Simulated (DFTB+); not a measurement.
Energy and gradient calculation, with input and output: C$_{2}$H$_{3}$AlClF

- system: C$_{2}$H$_{3}$AlClF
- method: GFN1-xTB, R-SCC, dispersion built in (DFTB+ 25.1)

The geometry comes from this level: GFN2-xTB.

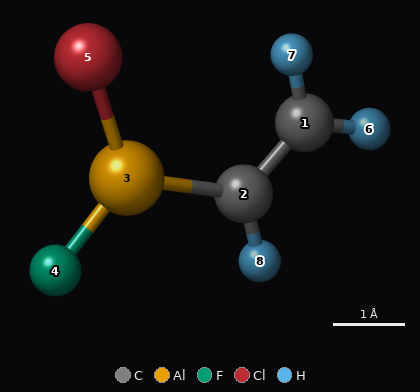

The structure (ball-and-stick view, seen at an oblique angle; atoms are numbered from 1 in the order of the input). Sticks mark near contacts.

The input (dftb_in.hsd):
```
Geometry = GenFormat {
  <<< "mol.gen"
}
Hamiltonian = xTB {
  Method = "GFN1-xTB"
  SCCTolerance = 1e-07
}
Analysis {
  PrintForces = Yes
}
Options {
  WriteResultsTag = Yes
}
ParserOptions {
  ParserVersion = 14
}
```

File mol.gen:
```
8 C
C Al F Cl H
   1  1      0.642750     -0.043480      1.282220
   2  1      0.030950     -0.680290      0.288060
   3  2     -0.607670      0.297520     -1.299080
   4  3     -1.346840     -0.590080     -2.483990
   5  4     -0.422290      2.296910     -1.572560
   6  5      1.006190     -0.548990      2.167250
   7  5      0.808350      1.023920      1.251330
   8  5     -0.111440     -1.755510      0.366770
```

Hardware: 1 thread of AMD EPYC (Zen 5), 16 GiB of memory available, shared host.

Run as:
```bash
dftb+ > output.log
```

What the program printed:
```
|  DFTB+ development version (commit: a23bfb2)

Reading input file 'dftb_in.hsd'
Parser version: 14

--------------------------------------------------------------------------------

Processed input in HSD format written to 'dftb_pin.hsd'

Starting initialization...
--------------------------------------------------------------------------------
OpenMP threads:              1
Chosen random seed:          360994408
Current stacksize:           unlimited
Mode:                        Static calculation
Self consistent charges:     Yes
SCC-tolerance:                 0.100000E-06
Max. scc iterations:                    100
Shell resolved Hubbard:      Yes
Spin polarisation:           No
Nr. of up electrons:            14.000000
Nr. of down electrons:          14.000000
Periodic boundaries:         No
Electronic solver:           Relatively robust
Mixer:                       Broyden mixer
Mixing parameter:                  0.200000
Nr. of chrg. vec. in memory:            100
Max. SCC-cycles:                        100
tblite library version:      0.3.0
-> parametrization:          GFN1-xTB
-> repulsion:                Yes
-> dispersion:               Yes
-> halogen bonding:          Yes
-> electrostatics:           Yes
   -> isotropic:             Yes
   -> anisotropic:           No
   -> third-order:           Yes
Electronic temperature:              0.950045E-03 H      0.258520E-01 eV
Initial charges:             Set automatically (system chrg:   0.000E+00)
Included shells:             C:  s, p
                            Al:  s, p, d
                             F:  s, p
                            Cl:  s, p, d
                             H:  s, s2
Extra options:
                             Mulliken analysis
                             Force calculation
Force type                   original

--------------------------------------------------------------------------------

***  Geometry step: 0

 iSCC Total electronic   Diff electronic      SCC error
    1   -0.16694091E+02    0.00000000E+00    0.10496206E+01
    2   -0.16723050E+02   -0.16694091E+02    0.82668686E+00
    3   -0.16679816E+02   -0.28959198E-01    0.44403831E+00
    4   -0.16597630E+02    0.43234404E-01    0.68656739E+00
    5   -0.16746735E+02    0.82186028E-01    0.12897824E+00
    6   -0.16750928E+02   -0.14910526E+00    0.51047643E-01
    7   -0.16751537E+02   -0.41929582E-02    0.77962086E-02
    8   -0.16751548E+02   -0.60934269E-03    0.38410983E-02
    9   -0.16751550E+02   -0.11053798E-04    0.19100100E-02
   10   -0.16751551E+02   -0.15070325E-05    0.12936182E-02
   11   -0.16751551E+02   -0.10921811E-05    0.32645331E-03
   12   -0.16751551E+02   -0.25008719E-06    0.10747271E-03
   13   -0.16751551E+02   -0.98016990E-08    0.18741085E-04
   14   -0.16751551E+02   -0.10845831E-08    0.96411280E-05
   15   -0.16751551E+02   -0.65298877E-10    0.50511165E-05
   16   -0.16751551E+02   -0.84625640E-11    0.98265471E-06
   17   -0.16751551E+02   -0.51052496E-11    0.95428470E-07

Total Energy:                      -16.6252416595 H         -452.3958 eV
Extrapolated to 0K:                -16.6252416595 H         -452.3958 eV
Total Mermin free energy:          -16.6252416595 H         -452.3958 eV
Force related energy:              -16.6252416595 H         -452.3958 eV

--------------------------------------------------------------------------------
--------------------------------------------------------------------------------
SCC                                    +       0.01 ( 68.2%)       0.02 ( 87.0%)
--------------------------------------------------------------------------------
Missing                                +       0.00 ( 31.8%)       0.00 ( 13.0%)
Total                                  =       0.01 (100.0%)       0.02 (100.0%)
--------------------------------------------------------------------------------
```

File detailed.out:
```
Fermi distribution function

Calculation with static geometry

********************************************************************************
 iSCC Total electronic   Diff electronic      SCC error
   17   -0.16751551E+02   -0.51052496E-11    0.95428470E-07
********************************************************************************

 Total charge:    -0.00000000

 Atomic gross charges (e)
 Atom           Charge
    1      -0.03065138
    2      -0.09806858
    3       0.47641920
    4      -0.35397768
    5      -0.13347716
    6       0.04292776
    7       0.04025598
    8       0.05657187

Nr. of electrons (up):     28.00000000
Atom populations (up)
 Atom       Population
    1       4.03065138
    2       4.09806858
    3       2.52358080
    4       7.35397768
    5       7.13347716
    6       0.95707224
    7       0.95974402
    8       0.94342813

l-shell populations (up)
 Atom Sh.   l       Population
    1   1   0       1.05111717
    1   2   1       2.97953421
    2   1   0       1.10905072
    2   2   1       2.98901786
    3   1   0       1.06170029
    3   2   1       0.94425405
    3   3   2       0.51762646
    4   1   0       1.77168754
    4   2   1       5.58229014
    5   1   0       1.86394820
    5   2   1       5.27543688
    5   3   2      -0.00590791
    6   1   0       0.94526567
    6   2   0       0.01180658
    7   1   0       0.94737620
    7   2   0       0.01236783
    8   1   0       0.93239498
    8   2   0       0.01103314

Orbital populations (up)
 Atom Sh.   l   m       Population  Label
    1   1   0   0       1.05111717  s
    1   2   1  -1       1.01311939  p_y
    1   2   1   0       0.99400482  p_z
    1   2   1   1       0.97241000  p_x
    2   1   0   0       1.10905072  s
    2   2   1  -1       1.01282299  p_y
    2   2   1   0       1.01765901  p_z
    2   2   1   1       0.95853586  p_x
    3   1   0   0       1.06170029  s
    3   2   1  -1       0.36164758  p_y
    3   2   1   0       0.35339058  p_z
    3   2   1   1       0.22921589  p_x
    3   3   2  -2       0.09101806  d_xy
    3   3   2  -1       0.06733838  d_yz
    3   3   2   0       0.14171237  d_z2
    3   3   2   1       0.08812753  d_xz
    3   3   2   2       0.12943011  d_x2-y2
    4   1   0   0       1.77168754  s
    4   2   1  -1       1.87912305  p_y
    4   2   1   0       1.84852121  p_z
    4   2   1   1       1.85464588  p_x
    5   1   0   0       1.86394820  s
    5   2   1  -1       1.59899523  p_y
    5   2   1   0       1.84647474  p_z
    5   2   1   1       1.82996690  p_x
    5   3   2  -2      -0.00068967  d_xy
    5   3   2  -1      -0.00013279  d_yz
    5   3   2   0      -0.00217071  d_z2
    5   3   2   1      -0.00163577  d_xz
    5   3   2   2      -0.00127897  d_x2-y2
    6   1   0   0       0.94526567  s
    6   2   0   0       0.01180658  s2
    7   1   0   0       0.94737620  s
    7   2   0   0       0.01236783  s2
    8   1   0   0       0.93239498  s
    8   2   0   0       0.01103314  s2

Fermi level:                        -0.3630468166 H           -9.8790 eV
Band energy:                       -16.1086214300 H         -438.3379 eV
TS:                                  0.0000000000 H            0.0000 eV
Band free energy (E-TS):           -16.1086214300 H         -438.3379 eV
Extrapolated E(0K):                -16.1086214300 H         -438.3379 eV
Input / Output electrons (q):     28.0000000000     28.0000000000

Energy H0:                         -16.7813824711 H         -456.6447 eV
Energy SCC:                          0.0298312970 H            0.8118 eV
Total Electronic energy:           -16.7515511740 H         -455.8329 eV
Repulsive energy:                    0.1288981650 H            3.5075 eV
Halogen correction energy:           0.0000000000 H            0.0000 eV
Total energy:                      -16.6252416595 H         -452.3958 eV
Extrapolated to 0:                 -16.6252416595 H         -452.3958 eV
Total Mermin free energy:          -16.6252416595 H         -452.3958 eV
Force related energy:              -16.6252416595 H         -452.3958 eV

Non-constrained calculation

SCC converged

Total Forces
    1     -0.002387458229     -0.001949029505     -0.004161405105
    2     -0.002125149115      0.003754824543     -0.005443934094
    3      0.001284275736     -0.022625215910      0.009894810717
    4      0.000543374084      0.002563374396      0.000257519574
    5      0.000378025240      0.016776669993     -0.004662679602
    6      0.000898632835     -0.001312589586      0.002259911339
    7      0.001754925053      0.004292429003      0.002062620944
    8     -0.000346625604     -0.001500462934     -0.000206843771

Maximal derivative component:        0.226252E-01 au

Dipole moment:    0.52077901   -0.38427416    1.15665642 au
Dipole moment:    1.32368832   -0.97672756    2.93992761 Debye
```

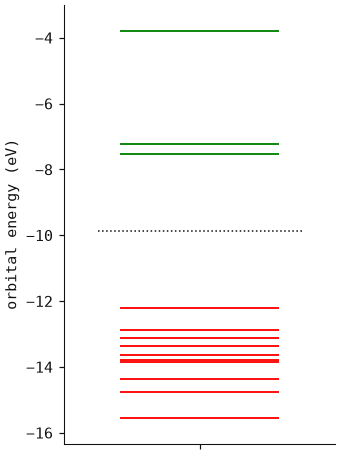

Orbital energies near the frontier; the dotted line parts filled from empty levels, and levels within 0.02 eV of each other stand side by side. Highest filled −12.22 eV, lowest empty −7.54 eV, 4.68 eV apart.

Results in brief:

```csv
quantity,value
outcome,converged
Mermin free energy,−16.625242 hartree
basis functions,36
largest force,1.272 eV/Å
HOMO,−12.22 eV
LUMO,−7.54 eV
dipole moment,3.37 D
peak memory,0.072 GiB
```

Settings noted for this run: scf_conv.

Cost: the DFTB+ run behind this (8 atoms in its input) took 0.04 s on one thread of AMD EPYC 9R45 (Zen 5). The machine was shared, so the time is rough.
